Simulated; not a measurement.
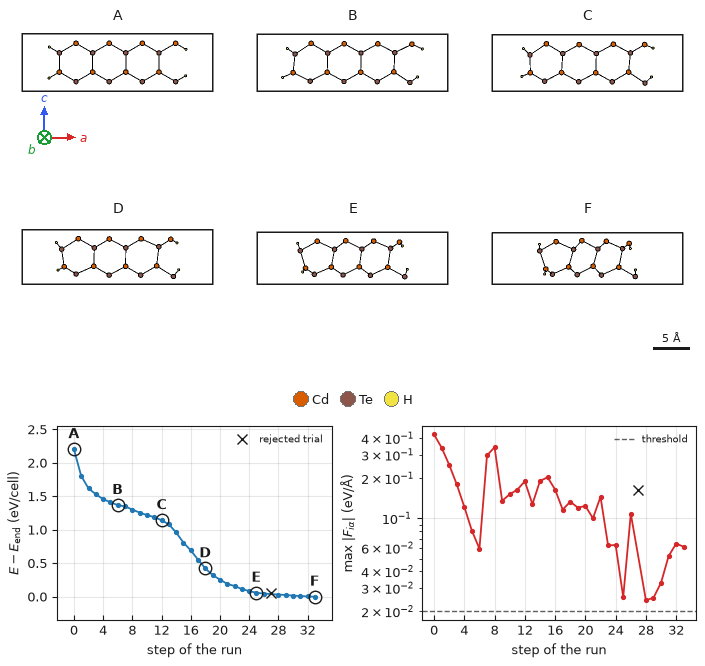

Frames of a relaxation of a wire of composition Cd$_{2}$Te$_{2}$H, marked on the history of the run. The picture is a ball-and-stick view of the cell of the calculation, with the vacuum cut short, seen along the b axis.

Case: armchair ribbon, 8 formula units a period, edges capped with H.

All numbers below come from DFT PBEsol, scalar-relativistic, plane waves, PAW. Set-up: plane-wave cutoff 420 eV; k-point mesh 1 × 1 × 4; occupations gaussian; smearing width 0.05 eV; no spin polarisation; cell relaxed at fixed a, b, alpha, beta, gamma; force threshold 0.02 eV/Å; at most 45 steps.

### Describe the path.

The run was cut off at its time limit before the relaxation converged, so the last structure is only a point on the way. After 32 accepted moves (33 points after the start) the energy has fallen by 2.205 eV per cell of the calculation. Largest force component: 0.43 eV/Å at the start, 0.061 eV/Å at the end. The line search rejected the trial step at point 27 of the run. The largest moves relative to the centre of the atoms, 4.23 Å, are those of H atoms. By element the largest moves are H 4.23 Å, Cd 2.35 Å, Te 2.17 Å. Along the periodic axis the drawn cell goes c 8.034 → 7.164 Å (−10.8 %). Near-neighbour distances that change, for instance: Cd–Te 2.721 → 2.845 Å, Cd–Te 2.721 → 2.782 Å, Cd–Te 2.721 → 2.747 Å, Cd–H 1.700 → 1.690 Å. Among the angles between lasting bonds that change: Cd–Te–Cd 117.0° → 78.0°, Cd–Te–Cd 117.0° → 81.3°, Cd–Te–Cd 117.0° → 90.3°. The run took 41 min on 4 threads of Intel(R) Xeon(R) Processor @ 2.50GHz (Skylake/Cascade Lake) (shared host), peak memory 4.1 GiB. From step 0 to 6: H atoms move most (0.99 Å), energy −0.835 eV per cell of the calculation. From step 6 to 12: H atoms move most (1.13 Å), energy −0.226 eV per cell of the calculation. From step 12 to 18: H atoms move most (0.98 Å), energy −0.719 eV per cell of the calculation. From step 18 to 25: H atoms move most (1.35 Å), energy −0.364 eV per cell of the calculation. From step 25 to 33: H atoms move most (1.04 Å), energy −59.3 meV per cell of the calculation.
